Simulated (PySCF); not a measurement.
# Localise calculation, with input and output: ZnNH₃O

- system: ZnNH₃O
- method: HF/6-31G*, RHF (PySCF 2.14.0)

The geometry comes from this level: PBE0-D4/def2-TZVP.

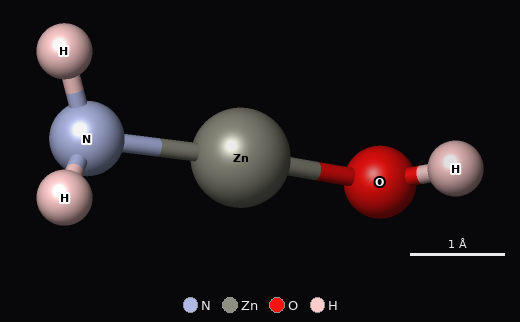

Figure 1. The structure (ball-and-stick view, seen at a tilt). Sticks mark near contacts.

### Input (run.py)
```python
import numpy
from pyscf import gto, scf, lo

mol = gto.M(
    atom='''
N       -1.026300       0.100300      -1.006000
Zn       0.320200      -0.226600       0.158100
O        1.674700      -0.755000       1.169800
H       -0.917100       0.915100      -1.594000
H       -1.957200       0.126500      -0.612900
H        1.905600      -0.160300       1.884900
''',
    charge=0,
    cart=True,
    max_memory=1860,
    verbose=3,
    basis='6-31g*',
)

calc0 = scf.RHF(mol)
calc0.init_guess = 'huckel'
calc0.level_shift = 1.0
calc0.kernel()
if not calc0.converged:
    calc0 = calc0.newton().run(calc0.mo_coeff, calc0.mo_occ)

e_final = calc0.e_tot
print(f'total energy: {e_final:.8f} hartree')
occ = calc0.mo_coeff[:, 0:mol.nelec[0]]
loc = lo.cholesky_mos(occ)
r1 = numpy.einsum('xij,ip,jp->px', mol.intor('int1e_r'), loc, loc)
spread = numpy.einsum('ij,ip,jp->p', mol.intor('int1e_r2'), loc, loc) - (r1 ** 2).sum(1)
centres = r1 * 0.529177
print('orbital  centre (A)  spread (bohr^2)')
for i, (c, s) in enumerate(zip(centres, spread), 1):
    print('%3d %9.4f %9.4f %9.4f %9.4f' % (i, *c, s))
```

Run on 1 thread of Arm Neoverse V2, 24 GiB of memory available, shared host.

Command:
```bash
OMP_NUM_THREADS=1 python run.py
```

### Output
```
converged SCF energy = -1908.5619649551
total energy: -1908.56196496 hartree
orbital  centre (A)  spread (bohr^2)
  1    0.3199   -0.2265    0.1578    0.1350
  2    0.3223   -0.2267    0.1584    0.6848
  3    0.3208   -0.2280    0.1589    0.6649
  4    0.3192   -0.2270    0.1574    0.6391
  5    0.3162   -0.2254    0.1549    0.7153
  6    1.6747   -0.7565    1.1686    0.1200
  7   -1.0253    0.0990   -1.0060    0.1569
  8    0.3202   -0.2266    0.1581    0.0481
  9    0.3202   -0.2266    0.1581    0.0481
 10    0.3202   -0.2266    0.1581    0.0481
 11    0.3202   -0.2266    0.1581    0.0040
 12    0.3199   -0.2223    0.1593    0.9635
 13    0.3220   -0.2250    0.1592    0.9932
 14    0.3164   -0.2265    0.1561    1.1366
 15    1.5659   -0.7094    1.1470    3.0460
 16    1.6571   -0.6834    1.2112    2.9171
 17    1.6749   -0.6219    1.2125    3.0209
 18   -0.8595   -0.1102   -0.9958    2.4676
 19    1.6521   -0.7181    1.1726    1.9881
 20   -0.9808    0.2001   -0.8842    4.1748
 21   -0.9706    0.4416   -1.1240    3.3530
 22    0.3173   -0.2267    0.1582    0.9611
 23   -1.3134    0.1095   -0.8409    3.6447
 24    0.3209   -0.2243    0.1590    1.0537
```

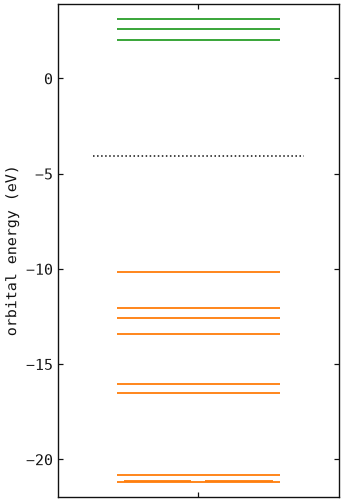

Figure 2. Orbital energies near the frontier; the dotted line parts filled from empty levels, and levels within 0.02 eV of each other stand side by side. Highest filled −10.16 eV, lowest empty 2.03 eV, 12.19 eV apart.

### Results in brief

```csv
quantity,value
outcome,converged
total energy,−1908.561965 hartree
basis functions,75
HOMO,−10.16 eV
LUMO,2.03 eV
dipole moment,3.15 D
wall time,1.6 s
peak memory,0.14 GiB
```

Settings chosen away from the usual ones: tied set to false; guess set to huckel (from minao); shift set to 1.0.
